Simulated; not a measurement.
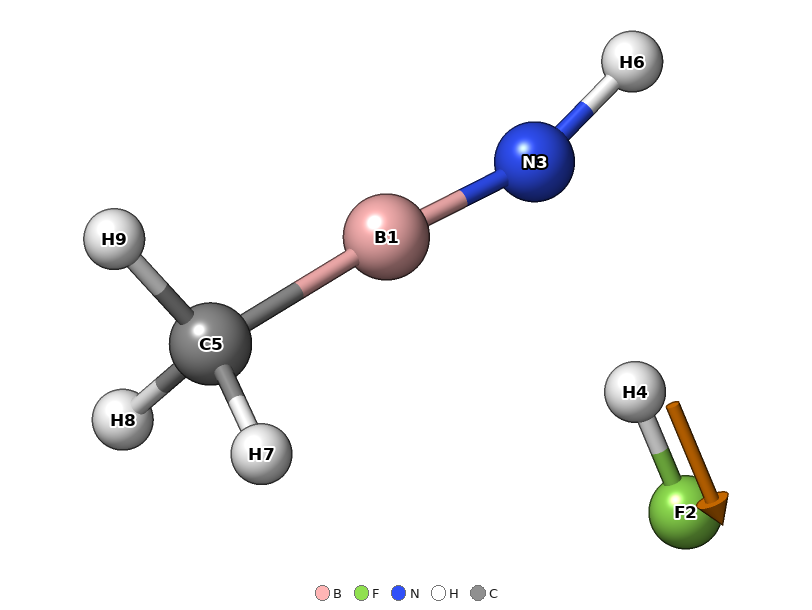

The arrows show one normal mode. Harmonic vibrations computed with RKS PBE0-D4/def2-TZVP at a stationary point of the same level.

Q: What kind of motion is it?

A: Mostly F–H stretching.

Q: Estimate its harmonic wavenumber.

A: 3648 cm⁻¹; it is mode 20 of 21 counted from the lowest.

Cost: the PBE0-D4/def2-TZVP vibrational analysis behind this (9 atoms in its input) needed 90 s of wall time on 2 threads of Arm Neoverse V1. The host was shared with other jobs. The program was a development build.
